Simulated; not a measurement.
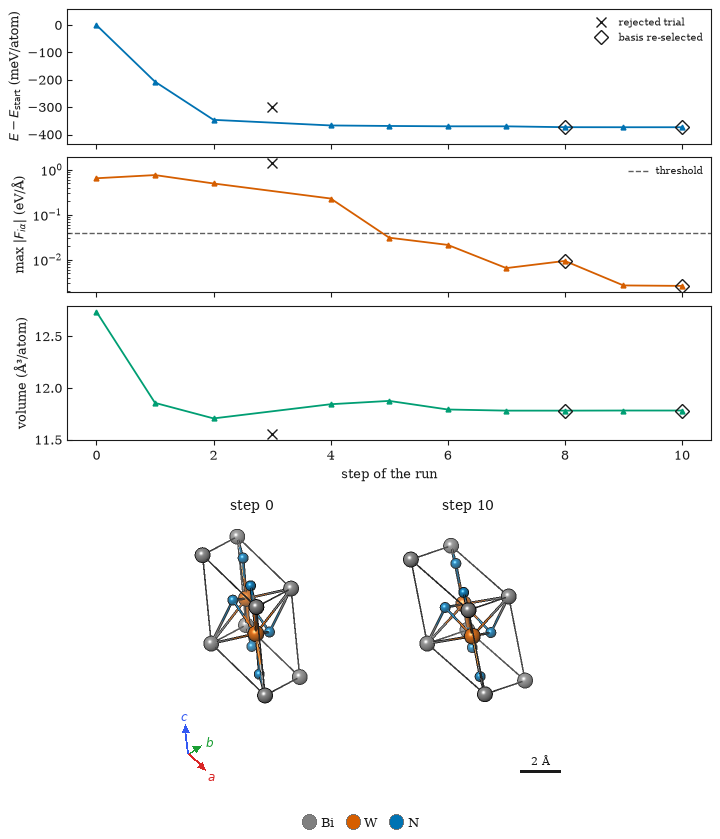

First and last geometry of a relaxation of solid BiW2N4 (built on the YTi2Ga4 type) (coarse preliminary run), with the history of the run. The picture is a ball-and-stick view of the cell of the calculation, seen slightly off an axis.

Case: YTi2Ga4 type (I4/mmm, No. 139).

All numbers below come from DFT PBE, scalar-relativistic, plane waves, PAW.

The input:
```yaml
crystal:
  lattice:
    - [-3.0103843887, 3.0103843887, 2.4596168039]
    - [3.0103843887, -3.0103843887, 2.4596168039]
    - [3.0103843887, 3.0103843887, -2.4596168039]
  atoms:
    - { symbol: Bi, position: [0.0, 0.0, 0.0] }
    - { symbol: W, position: [0.75, 0.25, 0.5] }
    - { symbol: W, position: [0.25, 0.75, 0.5] }
    - { symbol: "N", position: [0.303, 0.303, 0.606] }
    - { symbol: "N", position: [0.303, 0.697, 0.0] }
    - { symbol: "N", position: [0.697, 0.697, 0.394] }
    - { symbol: "N", position: [0.697, 0.303, 0.0] }
basis:
  ecutwfc: 420
kpoints:
  mp_grid: { grid: [4, 4, 4] }
hamiltonian:
  xc: pbe
scf:
  occupations: { method: gaussian, width: 0.1 }
  lower_state_search: "off"
output:
  forces: true
  stress: true
  eigenvalues: true
relax:
  adjacent_minimum: "off"
  f_tol: 0.04
  max_steps: 70
  cell: { stress_tol: 0.4 }
```

Run as
```bash
dft run input.yaml --threads 1 --pin off --max-ram 2560MiB --backend cpu --events-out ev --progress --plain --runs-dir out
```

Q: Read the history and describe the run.

A: It converged. The largest moves relative to the cell, 0.22 Å, are those of N4, N5, N6 and N7. N4 goes along [−1 −1 −2]. W and Bi stay in place. The volume changes by −7.5 %, with a = b = c 4.917 → 4.750 Å (−3.4 %), α 104.5° → 109.1°, β 104.5° → 109.1°, γ 120.0° → 110.1°. Some distances before and after: Bi1–N4 2.580 → 2.142 Å, W2–W3 2.460 → 2.720 Å, Bi1–W2 3.252 → 3.071 Å, W2–N4 2.499 → 2.383 Å. Among the angles between lasting bonds that change: W2–N7–W2 159.2° → 170.6°, W2–N7–W3 58.9° → 69.6°, W2–N7–W3 116.8° → 109.6°. The space group stays I4/mmm (No. 139). Over 7 accepted moves (10 points after the start) the energy falls by 373 meV per atom. Largest force component: 0.65 eV/Å at the start, 0.0026 eV/Å at the end. The pressure goes from −11.65 to 0.08 GPa. The line search rejected the trial step at point 3 of the run, counted from 0. The SCF was repeated twice at an unchanged geometry on a basis and grid sized afresh for the cell, which shifted the energy by 3.1 meV per atom at most.

Cost: the PBE cell relaxation behind this (7 atoms in its input) needed 65 s (wall time) on one thread of Arm Neoverse N1, with a peak memory of 0.4 GiB. The host was shared, and the program was a development build.
